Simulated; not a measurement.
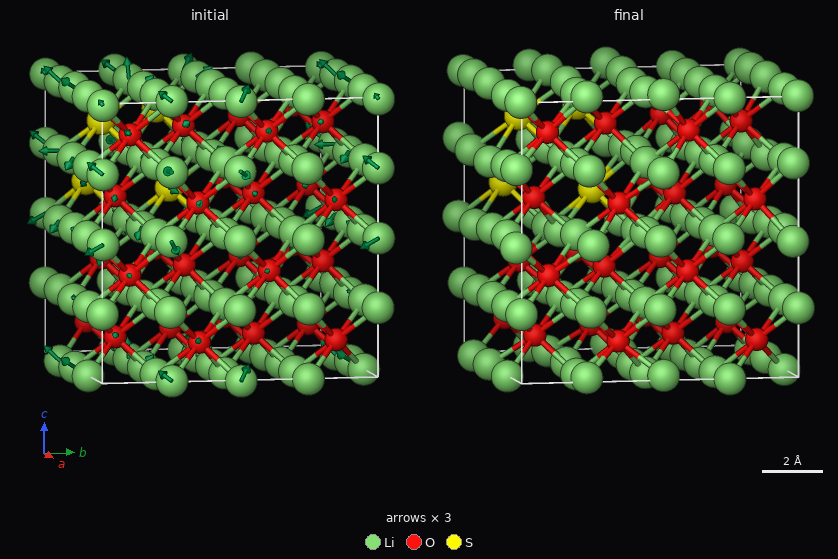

The structure of crystalline Li64O28S4 (a generated structure) before (left) and after (right) a relaxation, at one scale. The green arrows give the displacements (the part carried along by the change of the cell is left out), 3 times their true length.

A ball-and-stick model of the cell of the calculation (origin shifted), seen slightly off an axis.

Method: DFT, PBEsol, PAW, plane waves. Set-up: plane-wave cutoff 420 eV; k-point mesh 1 × 1 × 1; mesh shifted by (0.25, 0.25, 0.25); no spin polarisation; cell relaxed at fixed shape; force threshold 0.03 eV/Å; at most 80 steps.

Question: Summarise the run.

Answer: Over 7 geometry steps the energy falls by 62.7 meV per atom. The largest force component goes from 2.7 to 0.0047 eV/Å. Pressure: 3.40 GPa at the start and 0.01 GPa at the end. The atom that moves furthest relative to the cell is a Li atom (0.28 Å along [1 1 −1]). By element the largest moves are Li 0.28 Å, S 0.19 Å, O 0.13 Å. Cell: a = b = c 9.418 → 9.461 Å (+0.5 %). Volume +1.4 %. Among the contacts that change: Li–Li 2.313 → 2.619 Å, Li–Li 2.332 → 2.638 Å, Li–Li 2.348 → 2.632 Å, Li–Li 2.338 → 2.618 Å. Among the angles between lasting bonds that change: O–Li–O 108.0° → 119.6°, O–Li–O 108.7° → 119.6°, O–Li–S 111.6° → 102.0°. The space group (tolerance 0.01 Å) goes from P1 (No. 1) to P-43m (No. 215).

Time and hardware: the run behind this (96 atoms in its input) took 16 s of wall time on one NVIDIA H100 GPU, with 2 threads of AMD EPYC 7R13. Launch command: `dft run in.yaml --threads 2 --pin off --max-ram 30400MiB --runs-dir r --events-out ev --progress --plain --backend cuda --devices 0, --max-vram 18GiB`. The host was shared, so the time is rough. The program was a development build.
